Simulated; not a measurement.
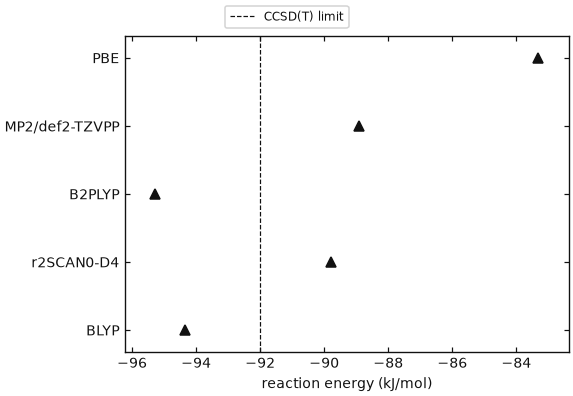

Electronic reaction energy of C₂H₇In (C[CH2][InH2]) + CH₅AlOS (C[S][AlH][OH]) → CH₆AlInOS (C[S][AlH][O][InH2]) + C₂H₆ (CC) (SMILES in brackets) at several levels (functionals in def2-TZVPP unless a basis is named), isolated molecules at PBE0-D4 triple-zeta geometries, minima by their frequencies, no zero-point or thermal terms. The line is frozen-core CCSD(T) at the basis limit (MP2 extrapolated from triple and quadruple zeta, plus CCSD(T) less MP2 in a smaller set). B2PLYP holds a correlation term that converges slowly with the basis, so part of the distance to the limit is basis error. No dispersion term is added to PBE, B2PLYP and BLYP. The distance of MP2/def2-TZVPP to the limit includes basis error. Core potentials past Kr.

> What do zero-point energy and temperature add?

Zero-point change 3.4 kJ/mol; at 298.15 K and 1 bar the CCSD(T) limit plus thermal terms gives an enthalpy of reaction of −87.5 and a free energy of −88.0 kJ/mol (harmonic PBE0-D4 modes, ideal gas).

> Give the values.

```
         level  kJ/mol  less CCSD(T) limit
           PBE   −83.3                 8.7
MP2/def2-TZVPP   −88.9                 3.1
        B2PLYP   −95.3                −3.3
    r2SCAN0-D4   −89.8                 2.2
          BLYP   −94.4                −2.3
 CCSD(T) limit   −92.0                 0.0
```

Known limits of this run: outer-core shells are correlated without core-valence functions, which makes the correlated values less sure; spin-orbit coupling is left out, and with In it can shift these values; one conformer of each flexible molecule.
